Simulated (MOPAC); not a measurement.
**C4H10OS (diethyl sulfoxide) at PM7**

Aim: the vertical ionisation energy of C4H10OS (diethyl sulfoxide) at PM7, from 2 runs. 

The results are computed with MOPAC 23.2.5.

2 further runs of the same task are left out: 2 set aside as unsound or not needed.

## Step 1: The molecule

The species is C4H10OS (16 atoms), meant as a singlet with charge 0. As SMILES, `CCS(=O)CC`. The shape was relaxed beforehand at PM7. This is one conformer, not always the lowest.

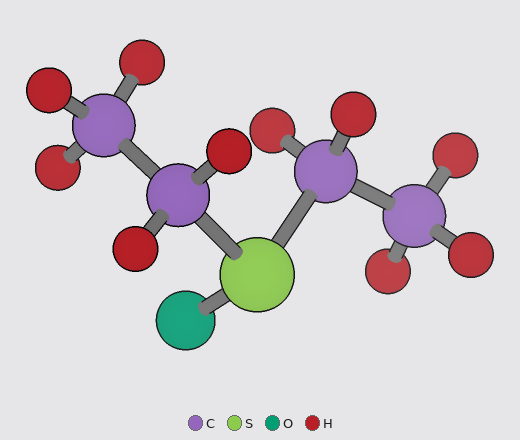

The structure, seen from a chosen angle (carbon purple, sulfur green, oxygen teal, hydrogen red).

## Step 2: Vibrational wavenumbers at PM7

File mol.mop:

```
PM7 FORCE THERMO AUX(PRECISION=9) THREADS=1
frequencies of C4H10OS

C     -0.013874 1     0.223312 1     2.188644 1
C      0.463017 1    -0.968839 1     1.380070 1
S     -0.359065 1    -1.127865 1    -0.263501 1
O     -1.813939 1    -0.967922 1    -0.019221 1
C      0.212932 1     0.455053 1    -1.018376 1
C     -0.078388 1     0.452867 1    -2.509388 1
H      0.358735 1     0.177263 1     3.220912 1
H      0.319114 1     1.180881 1     1.772385 1
H     -1.114768 1     0.258651 1     2.253797 1
H      0.249096 1    -1.905484 1     1.929491 1
H      1.553931 1    -0.941159 1     1.232075 1
H      1.289481 1     0.586080 1    -0.827959 1
H     -0.298385 1     1.306877 1    -0.533400 1
H      0.244903 1     1.395571 1    -2.972074 1
H      0.436451 1    -0.356221 1    -3.041944 1
H     -1.154631 1     0.355030 1    -2.719415 1
```

Run with:

```sh
$ mopac mol.mop
```

mol.out, cut to the lines that bear on the results:

```text
MOPAC v23.2.5
PM7 CALCULATION RESULTS
[...]
           Empirical Formula: C4 H10 O S  =    16 atoms
      MOLECULAR POINT GROUP   :   C1
[...]
 DIPOLE           X         Y         Z       TOTAL
 POINT-CHG.     2.768    -2.437     3.466     5.061
 HYBRID        -1.955     0.005     0.131     1.960
 SUM            0.813    -2.433     3.597     4.418
          GRADIENT NORM =   0.07897
[...]
          ZERO POINT ENERGY      78.397 KCAL/MOL
[...]
 FREQUENCY            17.78         C  5 -- C  6         +24.3% (999.0%)      0.0%
[...]
 FREQUENCY            58.77         C  1 -- C  2         +22.2% (999.0%)      0.0%
[...]
 FREQUENCY          2722.73         C  5 -- H 12         +31.3% ( 55.1%)     97.5%
[...]
 FREQUENCY          2726.05         C  2 -- H 11         +32.1% ( 55.7%)     97.7%
[...]
 FREQUENCY          2775.79         C  1 -- H  8         +36.8% ( 58.3%)     96.1%
[...]
 FREQUENCY          2777.01         C  6 -- H 15         +35.0% ( 56.8%)     95.8%
[...]
   TEMP. (K)   PARTITION FUNCTION   H.O.F.    ENTHALPY  HEAT CAPACITY ENTROPY
                                   KCAL/MOL   CAL/MOLE    CAL/K/MOL  CAL/K/MOL
 298.00  VIB.     0.9614D+03                  3698.9999    23.1147    26.0617
         ROT.     0.2301D+06                   888.2803     2.9808    27.5151
         INT.     0.2212D+09                  4587.2802    26.0955    53.5767
         TRA.     0.1058D+28                  1480.4672     4.9680    39.8946
         TOT.                      -47.145    6067.7473    31.0635    93.4713
 200.00  VIB.     0.1155D+03                  1787.8381    16.1374    18.3770
         ROT.     0.1265D+06                   596.1613     2.9808    26.3264
[...]
           FORCE CONSTANT IN CARTESIAN COORDINATES (Millidynes/A)
    ATOM   CHEMICAL       X               Y               Z
   NUMBER   SYMBOL  FORCE CONSTANT  FORCE CONSTANT  FORCE CONSTANT
      1       C        7.039708        6.270131        6.334646
      2       C        6.884337        5.118569        6.249349
      3       S        4.425749        5.009647        6.041648
      4       O        1.703142        2.274977        3.880854
      5       C        6.157296        6.688785        5.383261
      6       C        6.580659        6.780951        6.259881
      7       H        1.271111        3.486883        0.655256
      8       H        1.346446        0.910631        3.187426
      9       H        1.321310        1.747260        2.337748
     10       H        1.214811        1.362392        2.838849
[...]
 * JOB ENDED NORMALLY *
[...]
```

It took 0.36 s on 1 thread of Arm Neoverse V2, shared host.

## Step 3: The doublet cation: the energy at PM7

File c4h10os.mop:

```
pm7 1scf doublet charge=1 uhf disp aux(precision=6) t=10m threads=1
C4H10OS, PM7

C -0.013874 1 0.223312 1 2.188644 1
C 0.463017 1 -0.968839 1 1.380070 1
S -0.359065 1 -1.127865 1 -0.263501 1
O -1.813939 1 -0.967922 1 -0.019221 1
C 0.212932 1 0.455053 1 -1.018376 1
C -0.078388 1 0.452867 1 -2.509388 1
H 0.358735 1 0.177263 1 3.220912 1
H 0.319114 1 1.180881 1 1.772385 1
H -1.114768 1 0.258651 1 2.253797 1
H 0.249096 1 -1.905484 1 1.929491 1
H 1.553931 1 -0.941159 1 1.232075 1
H 1.289481 1 0.586080 1 -0.827959 1
H -0.298385 1 1.306877 1 -0.533400 1
H 0.244903 1 1.395571 1 -2.972074 1
H 0.436451 1 -0.356221 1 -3.041944 1
H -1.154631 1 0.355030 1 -2.719415 1
```

Run with:

```sh
$ mopac c4h10os.mop
```

c4h10os.out, cut to the lines that bear on the results:

```text
MOPAC v23.2.5
PM7 CALCULATION RESULTS
[...]
           Empirical Formula: C4 H10 O S  =    16 atoms
      MOLECULAR POINT GROUP   :   C1
[...]
     SCF FIELD WAS ACHIEVED
[...]
                              SUM =        140.71561 KCAL/MOL = FINAL HEAT OF FORMATION
          TOTAL ENERGY            =      -1090.10981 EV
          ELECTRONIC ENERGY       =      -4488.95300 EV
          CORE-CORE REPULSION     =       3398.84319 EV
          COSMO AREA              =        144.98 SQUARE ANGSTROMS
          COSMO VOLUME            =        139.30 CUBIC ANGSTROMS
          IONIZATION POTENTIAL    =         15.400945 EV
          ALPHA SOMO LUMO (EV)    =        -15.401 -5.418
          BETA  SOMO LUMO (EV)    =        -15.865 -7.786
          NO. OF ALPHA ELECTRONS  =         19
          NO. OF BETA  ELECTRONS  =         18
          MOLECULAR WEIGHT        =        106.1824         POINT GROUP:  C1
[...]
              NET ATOMIC CHARGES AND DIPOLE CONTRIBUTIONS
  ATOM NO.   TYPE          CHARGE      No. of ELECS.   s-Pop       p-Pop       d-Pop
    1          C          -0.431223        4.4312     1.05130     3.37992
    2          C          -0.447280        4.4473     1.10219     3.34509
    3          S           1.373839        4.6262     1.61842     2.59858     0.40917
    4          O          -0.483751        6.4838     1.91549     4.56826
    5          C          -0.438885        4.4389     1.10413     3.33475
    6          C          -0.444041        4.4440     1.05101     3.39303
    7          H           0.198090        0.8019     0.80191
    8          H           0.161104        0.8389     0.83890
    9          H           0.181192        0.8188     0.81881
   10          H           0.201374        0.7986     0.79863
   11          H           0.190562        0.8094     0.80944
   12          H           0.190766        0.8092     0.80923
[...]
 DIPOLE           X         Y         Z       TOTAL
 POINT-CHG.     3.778    -1.564    -0.770     4.161
 HYBRID        -0.163     0.391     0.326     0.534
 SUM            3.615    -1.173    -0.445     3.827
[...]
                    (S**2)  =    0.761546
[...]
 * JOB ENDED NORMALLY *
[...]
```

Run time: 0.04 s. Hardware: 1 thread of Arm Neoverse V2, shared host.

## Step 4: What came out

At PM7:

| quantity | value |
| --- | --- |
| run 2, PM7: heat of formation | -47.1 kcal/mol |
| run 2, PM7: lowest harmonic wavenumber | 18 cm⁻¹ |
| run 2, PM7: highest harmonic wavenumber | 2777 cm⁻¹ |
| run 2, PM7: zero-point energy | 328.0 kJ/mol |
| doublet cation: total energy | -40.06080 Eh |
| doublet cation: HOMO energy (over α and β) | -15.40 eV |
| doublet cation: LUMO energy (over α and β) | -7.79 eV |
| doublet cation: dispersion energy | -4.32 kJ/mol |
| doublet cation: heat of formation | 140.7 kcal/mol |
| doublet cation: ⟨S²⟩ | 0.762 |
| vertical ionisation energy (to the doublet cation) | 8.146 eV |

The vertical ionisation energy comes to 8.15 eV (188 kcal/mol). All 42 modes (run 2, PM7) are real, though the softest (18 cm⁻¹) is within numerical noise.
